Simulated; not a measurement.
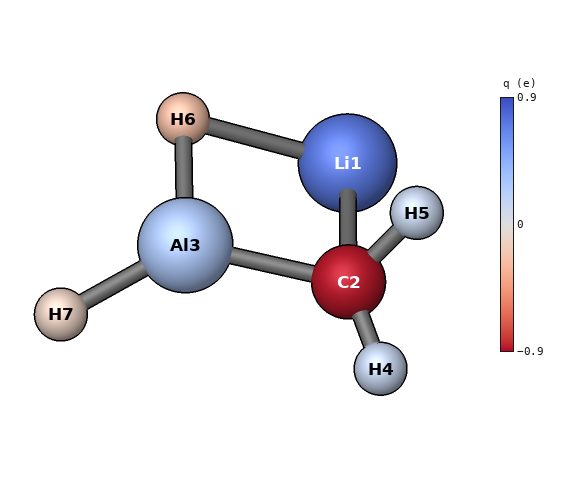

Atoms are coloured by their Mulliken charges. The computed structure is the end point of a PBE0-D4/def2-TZVP optimisation. No frequency run is at hand to confirm it as a minimum. Method: RKS PBE0-D4/def2-TZVP.

### Which atom carries the highest charge (most positive or least negative)?

Li1 (0.70 e).

### And the lowest?

C2 (−0.86 e).

List the Mulliken charges.

```json
{"atom": "Li1", "value (e)": "0.70"}
{"atom": "C2", "value (e)": "−0.86"}
{"atom": "Al3", "value (e)": "0.26"}
{"atom": "H4", "value (e)": "0.14"}
{"atom": "H5", "value (e)": "0.12"}
{"atom": "H6", "value (e)": "−0.24"}
{"atom": "H7", "value (e)": "−0.11"}
```

Mulliken values depend strongly on the basis set and can even reverse the polarity of a bond.

The PBE0-D4/def2-TZVP relaxation behind this (7 atoms in its input) took 34 s on 2 threads of Arm Neoverse V1. The host was shared, so the time is rough. The program was a development build.
